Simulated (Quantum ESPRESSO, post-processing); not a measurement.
# HfO2, fluorite type, strained in the (001) plane: a series in biaxial strain in the plane, part 6 of 6

Wanted: a table for HfO2, fluorite type, strained in the (001) plane against biaxial strain in the plane, and what can be fitted to it.

Quantum ESPRESSO 7.5; plane-wave DFT, PBE, JTH PAW pseudopotentials.

So far. Step 12 (Variable-cell relaxation, 4 %):  The last row is no step: it is a fresh SCF in the final cell with a new plane-wave basis, +3 meV from the row before.

**13. Self-consistent run, 4 %**

The input, m8.scf.in:

```
&control
  prefix = 'm8.scf'
  outdir = './out'
  pseudo_dir = './pseudo'
  calculation = 'scf'
  tprnfor = .true.
/
&system
  ibrav = 0
  nat = 6
  ntyp = 2
  ecutwfc = 45
  ecutrho = 360
  occupations = 'fixed'
  nbnd = 28
/
&electrons
  conv_thr = 1e-09
  mixing_beta = 0.6
  electron_maxstep = 120
/
ATOMIC_SPECIES
  Hf  178.4900  Hf.GGA_PBE-JTH.UPF
  O   15.9990  O.GGA_PBE-JTH.UPF
CELL_PARAMETERS angstrom
  3.72605673500000 0.00000000000000 0.00000000000000
  0.00000000000000 3.72605673500000 0.00000000000000
  0.00000000000000 0.00000000000000 5.00975236100000
ATOMIC_POSITIONS crystal
  Hf  0.000000000000 0.000000000000 0.000000000000
  O   0.500000000000 0.000000000000 0.250000009400
  O   0.000000000000 0.500000000000 0.250000009400
  Hf  0.500000000000 0.500000000000 0.500000000000
  O   0.500000000000 0.000000000000 0.749999990600
  O   0.000000000000 0.500000000000 0.749999990600
K_POINTS automatic
  8 8 6 0 0 0
```

The run is started by

```console
$ OMP_NUM_THREADS=1 mpirun -n 4 pw.x -nk 4 -in m8.scf.in > m8.scf.out
```

Log:

```text
[banner, memory and clock lines left out]
Program PWSCF v.7.5 starts
[...]
Message from routine setup:
[...]
number of electrons       =        48.00
     number of Kohn-Sham states=           28
     kinetic-energy cutoff     =      45.0000  Ry
     charge density cutoff     =     360.0000  Ry
[...]
number of k points=    60
[...]
Dense  grid:    54137 G-vectors     FFT dimensions: (  45,  45,  60)
[...]
Starting wfcs are   68 randomized atomic wfcs
[...]
estimated scf accuracy    <       2.24142082 Ry
[...]
estimated scf accuracy    <       2.25827104 Ry
[...]
estimated scf accuracy    <       0.01650783 Ry
[...]
estimated scf accuracy    <       0.05168700 Ry
[...]
estimated scf accuracy    <       0.00185821 Ry
[...]
estimated scf accuracy    <       0.00294814 Ry
[...]
estimated scf accuracy    <       0.00878972 Ry
[...]
estimated scf accuracy    <       0.00166995 Ry
[...]
estimated scf accuracy    <       0.00039483 Ry
[...]
estimated scf accuracy    <       0.00011219 Ry
[...]
estimated scf accuracy    <       0.00000060 Ry
[...]
estimated scf accuracy    <       0.00000379 Ry
[...]
estimated scf accuracy    <       0.00000087 Ry
[...]
estimated scf accuracy    <       0.00000006 Ry
[...]
estimated scf accuracy    <       0.00000005 Ry
[...]
estimated scf accuracy    <       0.00000002 Ry
[...]
estimated scf accuracy    <       0.00000001 Ry
[...]
highest occupied, lowest unoccupied level (ev):    12.0069   15.1174
!    total energy              =   -1560.01651821 Ry
[...]
estimated scf accuracy    <          1.3E-10 Ry
[...]
one-electron contribution =     -53.66280743 Ry
     hartree contribution      =      54.95822480 Ry
     xc contribution           =     -81.44748563 Ry
     ewald contribution        =    -265.54165957 Ry
[...]
convergence has been achieved in  18 iterations
[...]
Total force =     0.000001     Total SCF correction =     0.000000
[...]
```

The job ended after 36 s (4 MPI ranks of Arm Neoverse V1, shared host; peak memory 0.43 GiB; 2.4 min of CPU time).

This step gave:

* free energy: -21225.1060 eV
* conduction bottom, on the run's zero: 15.12 eV
* gap by band count: 3.110 eV

**14. Complex band structure, 4 %**

The input, m8.cbs.in:

```
&inputcond
  outdir = './out'
  prefixl = 'm8.scf'
  band_file = 'm8.cbs'
  ikind = 0
  ewind = 4.0
  epsproj = 1e-05
  nz1 = 7
  energy0 = 6.0
  denergy = -0.15
/
3
  0.00000000 0.00000000 1.00000000
  0.50000000 0.00000000 1.00000000
  0.50000000 0.50000000 1.00000000
48
```

The run is started by

```console
$ OMP_NUM_THREADS=1 mpirun -n 4 pwcond.x -in m8.cbs.in > m8.cbs.out
```

Log:

```text
[banner, memory and clock lines left out]
Program PWCOND v.7.5 starts
[citation notice left out]

[...]
./out/m8.scf.save/
     file Hf.GGA_PBE-JTH.UPF: wavefunction(s)  5S 5P 6P 5D 0D renormalized
     file O.GGA_PBE-JTH.UPF: wavefunction(s)  0S 2P 0P renormalized

     IMPORTANT: XC functional enforced from input :
     Exchange-correlation= PBE
                           (   1   4   3   4   0   0   0)
     Any further DFT definition will be discarded
     Please, verify this is what you really want

[...]
0.2365819   0.0000000   5.8500000
 Left moving states:
   k1(2pi/a)   k2(2pi/a)   E-Ef (eV)
  -0.2365819  -0.0000000   5.8500000
[... further energies and points left out ...]
---  E-Ef =   -0.9000000  k =    0.5000000   0.5000000
---  ie =         47  ik =          3
 Nchannels of the left tip =            0
 Right moving states:
   k1(2pi/a)   k2(2pi/a)   E-Ef (eV)
 Left moving states:
   k1(2pi/a)   k2(2pi/a)   E-Ef (eV)

---  E-Ef =   -1.0500000  k =    0.5000000   0.5000000
---  ie =         48  ik =          3
 Nchannels of the left tip =            0
 Right moving states:
   k1(2pi/a)   k2(2pi/a)   E-Ef (eV)
 Left moving states:
   k1(2pi/a)   k2(2pi/a)   E-Ef (eV)

[...]
```

It took 3 min on 4 MPI ranks; peak memory 0.3 GiB; 12 min of CPU time.

K across = (0, 0) in the cell's reciprocal vectors; values within 0.0025 1/Å of each other count once, columns are sorted by size at each energy, a dash where no further value was kept. The Im kz of the slowest decaying states by energy, zero at the highest filled level of the SCF mesh:

```
energy (eV)  decay 1 (Å⁻¹)  decay 2 (Å⁻¹)  decay 3 (Å⁻¹)
     -1.050          0.213          0.892           0.99
     -0.450          0.055          0.524           0.84
      0.000          0.017          0.165          0.609
      0.450          0.179          0.216          0.664
      1.050          0.257          0.681          0.713
      1.500          0.274          0.294          0.618
      1.950          0.282          0.319          0.545
      2.550          0.276           0.34          0.412
      3.000          0.227          0.242          0.245
      3.450          0.332          0.347          0.771
      4.050          0.122          0.264          0.335
      4.500          0.208          0.279          0.317
      4.950          0.105          0.198          0.287
      5.550          0.219          0.371          0.419
      6.000          0.111          0.382          0.502
```

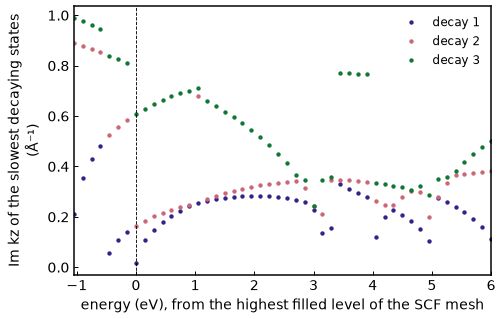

Im kz of the slowest decaying states, plotted against energy.

**15. The series side by side**

The series in one table, energies over the lowest:

```
biaxial strain in the plane  energy (eV)  gap on the mesh (eV)  peak of the slowest decay at Γ (1/Å)  energy of that peak over the valence top (eV)  peak of the slowest decay at (1/2, 0) (1/Å)  peak of the slowest decay at (1/2, 1/2) (1/Å)
                       -4 %       0.4587                 3.308                                 0.264                                           1.05                                            -                                              -
                       -3 %       0.2567                 3.504                                 0.268                                           1.35                                            -                                           0.49
                       -2 %       0.1152                 3.669                                 0.271                                            1.5                                        0.501                                              -
                       -1 %       0.0307                  3.79                                 0.274                                            1.8                                        0.505                                              -
                        0 %       0.0000                 3.805                                 0.277                                           1.95                                        0.508                                          0.499
                        1 %       0.0202                 3.659                                 0.279                                           1.95                                        0.508                                            0.5
                        2 %       0.0883                 3.492                                  0.28                                           1.95                                        0.505                                          0.501
                        3 %       0.2013                 3.299                                 0.282                                            2.1                                        0.497                                              -
                        4 %       0.3568                  3.11                                 0.283                                            2.1                                        0.487                                          0.499
```

**16. A check by hand**

Within ±2 % E = 254.4 eV × ε². With E = V M ε² for equal strain along both axes, M = 254.4/65.04 Å³ × 160.2 = 627 GPa.

**17. Outcome**

* gap on the mesh, at -4 % and at 4 %: 3.31, 3.11 eV
* peak of the slowest decay at Γ, at -4 % and at 4 %: 0.26, 0.28 1/Å
* energy of that peak over the valence top, at -4 % and at 4 %: 1.05, 2.10 eV
* peak of the slowest decay at (1/2, 0), at -2 % and at 4 %: 0.50, 0.49 1/Å
* biaxial modulus, with c free: 627 GPa

**Reading.** The series holds 9 members (PBE, JTH PAW). From -4 % to 4 % the gap on the mesh goes from 3.31 to 3.11 eV by way of 3.80 at 0 %. Strain of either sign splits the degenerate band edges, which is one way to get a peak at zero. From -4 % to 4 % the peak of the slowest decay at Γ rises from 0.26 to 0.28 1/Å. From -4 % to 4 % the energy of that peak over the valence top rises from 1.05 to 2.10 eV. From -2 % to 4 % the peak of the slowest decay at (1/2, 0) goes from 0.50 to 0.49 1/Å by way of 0.51 at 0 %. Atoms keep their symmetric sites, so polar or tilted distortions are left out; semilocal gaps and decay constants are too small; no spin-orbit coupling; three points across.

[Logs are printed without paths, hosts, clocks, repeated set-up lines and the standing remarks that a program may print on its own settings, such as how far it seeks lower states.]

[Hosts, paths, dates, database ids (printed as entryN), source tags and the programs' standing remarks are cut or masked in the printed files.]

[Maps of the electrostatic potential energy from the unnamed code leave out the sawtooth potential of an applied field or a dipole correction, so their vacuum need not be flat; planar profiles and work functions include it.]
